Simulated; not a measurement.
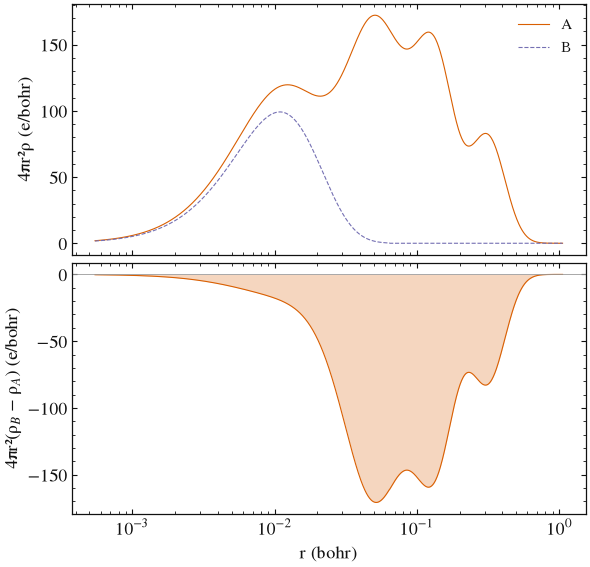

Two charge states of uranium were computed: U⁴⁵⁺ in [Kr] 4d10 4f1 (high spin); U⁹⁰⁺ in 1s2. The calculation used the in-house radial solver at this level: non-relativistic Kohn-Sham, LB94 model potential, spin-polarised, spherical densities, point nucleus.

The plot shows both radial densities and the radial density of run B less that of run A; on the logarithmic r axis, areas aren't charges.

Question: Which run is A and which is B? Where does the charge move?

Answer: A is U⁴⁵⁺ in [Kr] 4d10 4f1 (high spin); B is U⁹⁰⁺ in 1s2. B holds hardly more charge than A anywhere and 45 electrons fewer where it is negative (most at r = 0.052 bohr), a net change of −45.

Timing: of two timed runs behind this, the shorter took 0.03 s of wall time and the longer 0.16 s, on one thread (processor not recorded).
